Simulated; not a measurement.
# How the atoms sit in CsH

CsH in the hexagonal space group P6₃/mmc, a = 5.095 Å and c = 6.080 Å. The picture shows the structure after relaxing cell and atoms with LDA.

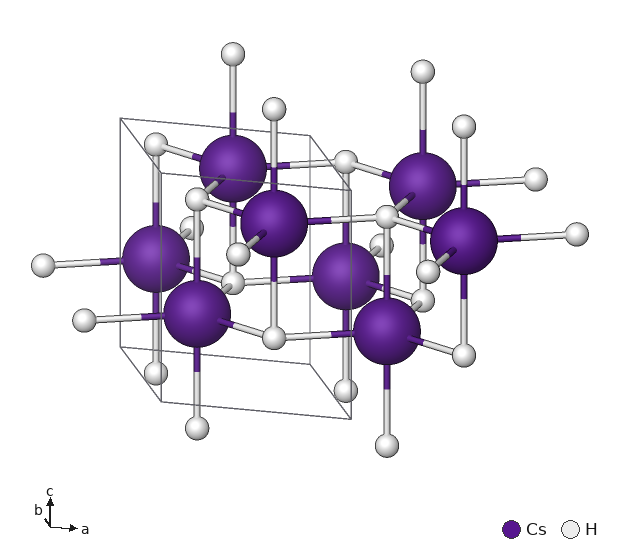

Thin lines mark the conventional cell. Atoms beyond the cell are drawn where they complete the neighbours of those inside.

Around each Cs lie five H, at the corners of a trigonal bipyramid, 2.94–3.04 Å away. The CsH₅ trigonal bipyramids share edges and corners with one another. Each H is bound to five Cs. Taken together, the bonds run through the whole crystal in three dimensions.

With 2 formula units in a cell of 136.7 Å³ the density is 3.25 g/cm³. The structure was constructed for the calculation and doesn't come from an experiment.

Cost of the run (cell relaxation, LDA, CsH, 4 atoms, k-mesh 6×6×4, cutoff 420 eV): 4.3 s of wall time on 2 threads of Arm Neoverse V1, shared host.
